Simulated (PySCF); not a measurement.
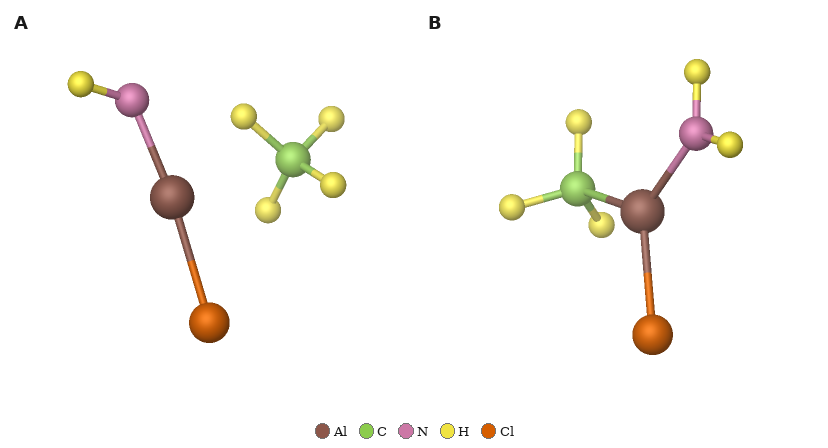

2 stationary structures of one formula. Geometries: PBE0-D4/def2-TZVP. Electronic energies: B3LYP-D4/def2-TZVPP (PySCF 2.14.0), without zero-point energy. No frequency run is at hand to confirm each as a minimum. Each is one conformer, not always the lowest.

### Rank them by energy, lowest first.

B is lowest; A lies 2.933 eV above it.

Time and hardware: of two timed runs behind this (B3LYP-D4/def2-TZVPP; inputs of 9 atoms), the shorter took 12 s of wall time and the longer 14 s, on 4 threads of Arm Neoverse V2. The hosts were shared with other jobs, which can slow a run.
